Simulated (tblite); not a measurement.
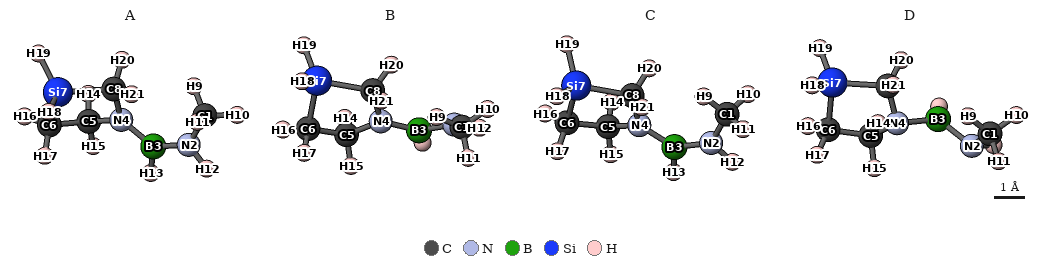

4 geometries from one relaxation of C4H13BN2Si, in shuffled order. Style: ball-and-stick. Shown from a free direction.

These are results of GFN2-xTB geometry optimisation, gas phase (tblite 0.8.0), not measurements. 

Q: Put them in the order of the run, from the start to the converged end.

A: D, B, C, A. They are steps 0, 38, 116, 202, at +199.8 kJ/mol, +25.0 kJ/mol, +6.39 kJ/mol relative to the last. Over 202 geometry steps the energy falls by 199.8 kJ/mol. H13 moves most after the best rigid fit: 2.29 Å. By element the largest moves are H 2.29 Å, B 0.94 Å, C 0.70 Å, N 0.62 Å, Si 0.53 Å. Some distances before and after: B3–N4 1.540 → 1.404 Å, N2–B3 1.507 → 1.408 Å, N2–H12 1.055 → 1.007 Å, N4–C8 1.405 → 1.452 Å. Bond angles that change, for instance: B3–N4–C8 106.5° → 128.2°, C1–N2–B3 112.5° → 132.5°, B3–N4–C5 105.9° → 122.1°.

The GFN2-xTB geometry optimisation behind this (21 atoms in its input) took 2.9 s of wall time on one thread of Arm Neoverse N1, with a peak memory of 0.18 GiB. The host was shared with other jobs, which can slow a run.
